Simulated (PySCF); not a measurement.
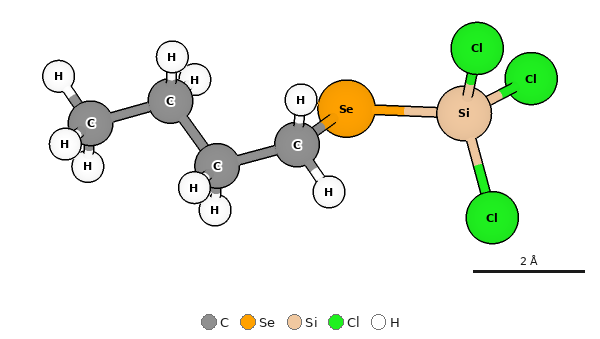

Figure 1. The structure as given in the input (ball-and-stick view, seen at a tilt). Bond lengths as drawn: Cl–Si 2.01 to 2.03 Å, C–C 1.52 to 1.53 Å, C–H 1.09 to 1.10 Å, C–Se 2.00 Å and Se–Si 2.27 Å.

## NMR shielding calculation of C4H9Cl3SeSi

C4H9Cl3SeSi (SiCl3(SeBu)), computed with GIAO PBE0/6-31G* NMR shielding, non-relativistic, gas phase (PySCF 2.14.0).

The geometry comes from this level: GFN2-xTB. Figures and captions count atoms from 1; the log counts them from 0 in places.

The input:
```
{"job": {"xc": "PBE0", "basis": "6-31G*", "kind": "nmr", "pop": false}, "charge": 0, "multiplicity": 1}
C     -3.100500     0.256215    -0.257690
C     -1.700594     0.043932     0.301693
C     -0.693120    -0.289262    -0.794296
C      0.708385    -0.496892    -0.251755
Se     1.417663     1.148751     0.630551
Si     3.585434     0.497547     0.747136
Cl     4.348165     0.136661    -1.098088
Cl     4.622719     1.978132     1.636249
Cl     3.779745    -1.217539     1.813363
H     -3.796656     0.501171     0.540214
H     -3.103238     1.071022    -0.977656
H     -3.453135    -0.643893    -0.756855
H     -1.365204     0.955191     0.810578
H     -1.715908    -0.762846     1.037307
H     -0.996569    -1.206308    -1.306823
H     -0.681330     0.518112    -1.530240
H      0.730034    -1.286436     0.499756
H      1.405349    -0.736226    -1.055100
```

The first line tells a small driver script what to run in PySCF; the rest is the geometry in Å.

Command:
```bash
OMP_NUM_THREADS=1 python <driver script> task.json out
```

Log:
```
coarse grid: 75664 points
cycle   1  E = -4228.1680355550  dE =  1.078e-01  |g| = 5.330e-01  |ddm| = 4.022e+00
cycle   2  E = -4228.1198994318  dE =  4.814e-02  |g| = 6.764e-01  |ddm| = 1.514e+00
cycle   3  E = -4228.2497653223  dE = -1.299e-01  |g| = 7.847e-02  |ddm| = 9.184e-01
cycle   4  E = -4228.2513697718  dE = -1.604e-03  |g| = 2.200e-02  |ddm| = 1.211e-01
cycle   5  E = -4228.2514913052  dE = -1.215e-04  |g| = 8.355e-03  |ddm| = 3.234e-02
cycle   6  E = -4228.2515087057  dE = -1.740e-05  |g| = 1.799e-03  |ddm| = 9.593e-03
cycle   7  E = -4228.2515095624  dE = -8.566e-07  |g| = 4.620e-04  |ddm| = 2.454e-03
final grid: 153424 points
cycle   8  E = -4228.2516114675  dE = -3.575e-08  |g| = 6.418e-04  |ddm| = 1.902e-03
cycle   9  E = -4228.2516113578  dE =  1.097e-07  |g| = 9.129e-04  |ddm| = 1.789e-03
cycle  10  E = -4228.2516115805  dE = -2.227e-07  |g| = 5.749e-05  |ddm| = 1.024e-03
cycle  11  E = -4228.2516115814  dE = -8.677e-10  |g| = 1.018e-05  |ddm| = 6.999e-05
```

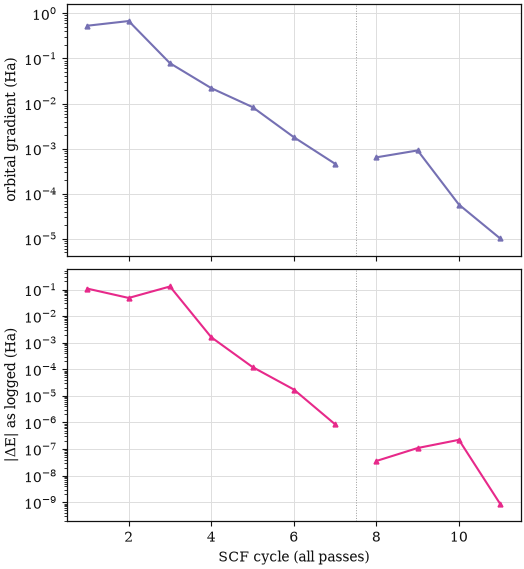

Figure 2. Convergence of the self-consistent field: orbital gradient and size of the energy change against the SCF cycle. The dotted line marks the change from a coarse to the final integration grid. The first 7 cycles use a coarse grid, the final grid takes over at cycle 8, and the field converges after 11 cycles in all.

```
converged SCF energy = -4228.2516115814

GIAO shielding tensors (ppm)
atom      isotropic    diamagn.    paramagn.     s11        s22        s33       span
  0 C      180.589     245.745     -65.157    170.579    174.390    196.797     26.218
  1 C      170.940     246.274     -75.334    159.673    172.153    180.995     21.322
  2 C      163.804     245.579     -81.775    152.471    161.475    177.466     24.995
  3 C      161.656     249.033     -87.377    132.733    173.288    178.946     46.213
  4 Se    1818.787    3001.847   -1183.060   1561.329   1753.097   2141.934    580.605
  5 Si     350.256     875.062    -524.807    313.571    351.516    385.680     72.108
  6 Cl     795.100    1146.861    -351.761    662.003    760.989    962.309    300.306
  7 Cl     820.144    1144.324    -324.180    726.129    768.175    966.128    239.998
  8 Cl     787.568    1147.156    -359.587    664.370    747.593    950.741    286.372
  9 H       31.127      28.620       2.507     26.262     28.652     38.466     12.204
 10 H       31.462      29.294       2.168     26.895     30.277     37.216     10.321
 11 H       31.433      29.259       2.175     27.040     29.573     37.686     10.646
 12 H       30.540      31.612      -1.072     23.168     32.183     36.269     13.100
 13 H       30.905      31.806      -0.901     25.318     32.082     35.316      9.998
 14 H       30.406      31.644      -1.237     24.674     30.077     36.468     11.794
 15 H       30.556      31.825      -1.269     25.374     31.402     34.891      9.517
 16 H       29.411      32.670      -3.260     22.598     30.800     34.835     12.238
 17 H       29.437      32.523      -3.086     21.280     32.637     34.394     13.114
```

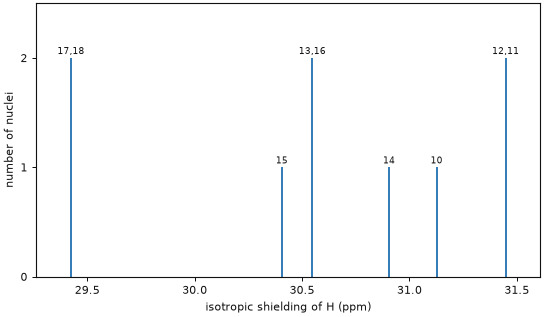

Figure 3. Isotropic shieldings of the hydrogen nuclei in this fixed geometry, labelled by atom number; shielding grows to the right, so chemical shift grows to the left. The least shielded is H17 (29.4 ppm), the most shielded H11 (31.5 ppm).

Key numbers:

```tsv
quantity	value
outcome	converged
total energy	−4228.251612 hartree
HOMO	−7.02 eV
LUMO	−0.67 eV
dipole moment	2.78 D
isotropic shielding, C	161.7 to 180.6 ppm
isotropic shielding, Se	1818.8 ppm
isotropic shielding, Si	350.3 ppm
isotropic shielding, Cl	787.6 to 820.1 ppm
isotropic shielding, H	29.4 to 31.5 ppm
hardware	1 CPU thread, shared host
wall time	38 s
peak memory	1.1 GiB
```

Notes:

Spin–orbit coupling is left out, which matters for the heavy atoms.

Hardware used: one thread of Arm Neoverse V1. The machine was shared with other jobs.
